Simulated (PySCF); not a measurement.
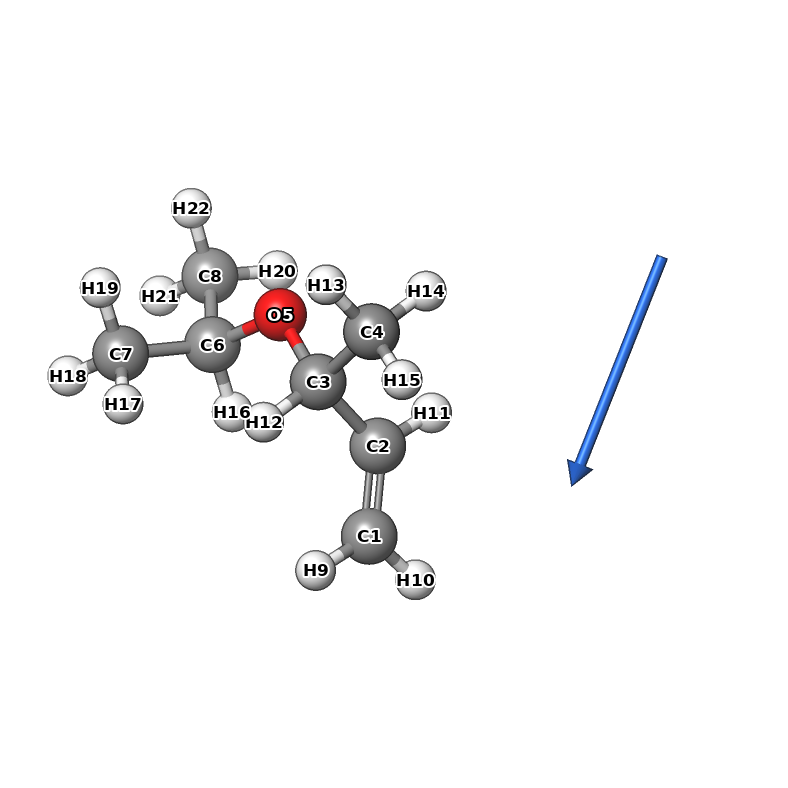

The arrow beside the molecule shows the direction of the dipole moment, from the negative to the positive end (its length means nothing). The geometry was computed by an optimisation with PBE0-D3(BJ)/def2-SVP. No frequency run is at hand to confirm it as a minimum. Method: PBE0/pcSseg-1 in methanol (IEF-PCM) (PySCF 2.14.0).

**How large is the dipole moment?**

1.58 D; it points from the side of H14 to the side of H9 (the outermost atoms at the two ends).

Timing: the PBE0/pcSseg-1 NMR shielding run behind this (22 atoms in its input) took 84 s of wall time on one thread (processor not recorded).
